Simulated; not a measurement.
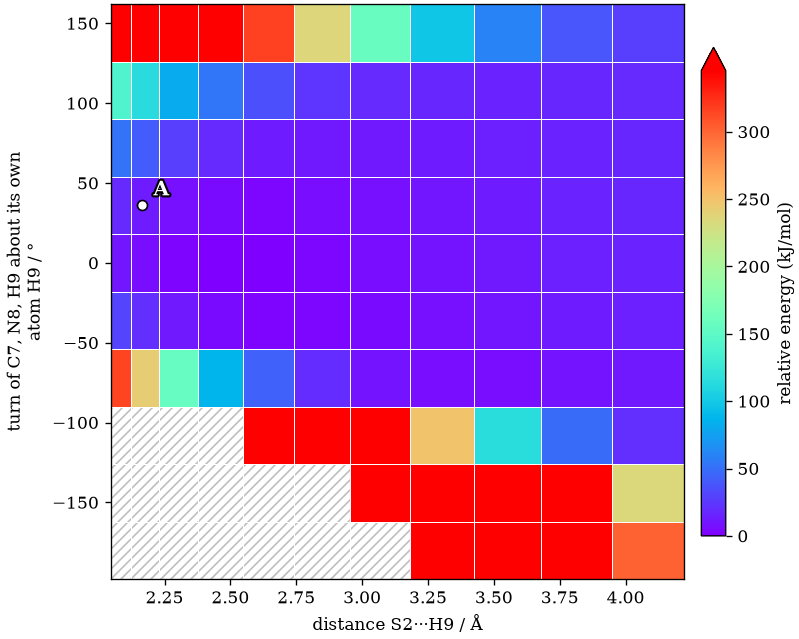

The pair CH₄S···CHN. The turn is about an axis along (0.85, 0.52, 0.12) in the frame of the relaxed pair, normal to the line between the partners. First axis: distance S2···H9. Second axis: turn of C7, N8, H9 about its own atom H9. The scan uses an 11 × 10 grid. At 17 points there is no value (left out of the scan, as a rule where atoms come close). Points are written as (first, second). All energies are given in kJ/mol relative to the lowest grid point. Energies and slopes of some neighbouring points disagree (a jump in structure or state, or too coarse a mesh). Computed with an electronic-structure code, RKS PBE0-D4/def2-SVPD.

Drawn: one coloured cell a grid point, one colour for all values above the top of the scale, hatched blanks where no value was computed, the point A.

Q: Is A at rest? If not, where is it pushed?

A: A, at (2.164 Å, 36°), is not a stationary point. The computed force is 59 kJ/mol for each Å towards larger values of distance S2···H9 and 0.45 kJ/mol for each degree towards smaller values of the second coordinate.

The run behind this (9 atoms in its input) took 7.6 min of wall time on one thread of Arm Neoverse V2. Launch command: `dft run input.yaml --threads 1 --pin off --max-ram 2560MiB --backend cpu --events-out ev --progress --plain --runs-dir out`. The host was shared, so the time is rough. The program was a development build.
